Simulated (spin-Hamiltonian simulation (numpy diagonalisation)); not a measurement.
# Powder EPR of a silicon-centred radical at 9.4 GHz

A spin Hamiltonian for a silicon-centred radical, solved numerically at 9.4 GHz and averaged over a powder, gives this EPR spectrum. It is a simulation with set parameters, not a fit to a sample.

```
                    parameter                                                              value
              electron spin S                                                                1/2
              g along x, y, z                                             2.0007, 2.0007, 2.0013
  A(²⁹Si) along x, y, z (MHz)                                                   −741, −741, −937
                     isotopes                                               natural (4.7 % ²⁹Si)
           neighbouring atoms  6 × N, 19.2 MHz (isotropic) and a dipolar part of 1.40 MHz to ¹⁴N
    microwave frequency (GHz)                                                                9.4
line width, peak to peak (mT)                                                                1.5
```

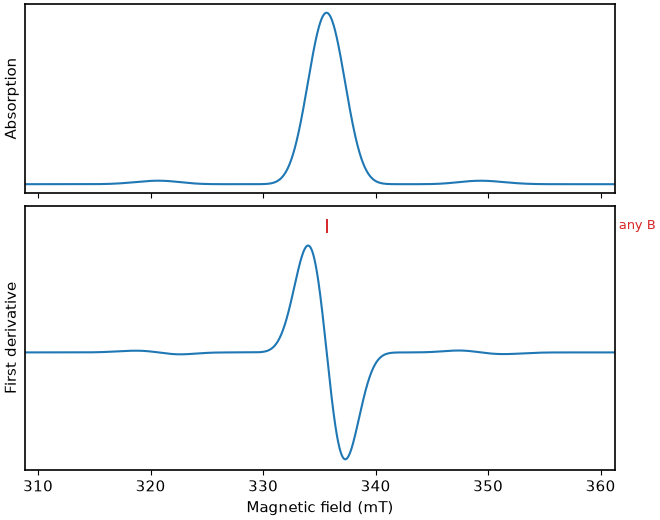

The mark above the curve shows the computed position, which hardly depends on the direction of the field, hyperfine splitting left out. Only 4.7 % of Si atoms are ²⁹Si, so its hyperfine splitting of 26 to 33 mT shows in weak satellites beside a strong signal from atoms without a nuclear spin. The ¹⁴N neighbours couple by only 0.69 mT a step, under the line width of 1.5 mT, so they broaden the lines without splitting them.
